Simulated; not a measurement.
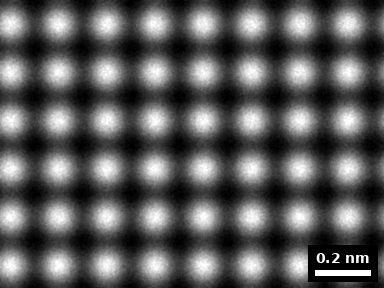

Z-contrast image of Cu (Fm-3m, No. 225) along [001]. Simulation: incoherent imaging, intensity Z^1.8 per atom, probe width 1.07 Å, thin sample. Shot noise was added. Model: the input geometry of a calculation.

What can be read from this image?

Answer. The columns repeat on a square net with a repeat of 1.76 Å (plane group p4mm). All columns are alike (Cu). The shortest distance between visible columns is 1.76 Å in projection. Along the beam the structure repeats every 3.52 Å (by the cell; the image doesn't show it).

Timing: the LDA single point behind this took 6.9 s of wall time on 4 threads (processor not recorded). The program was a development build.
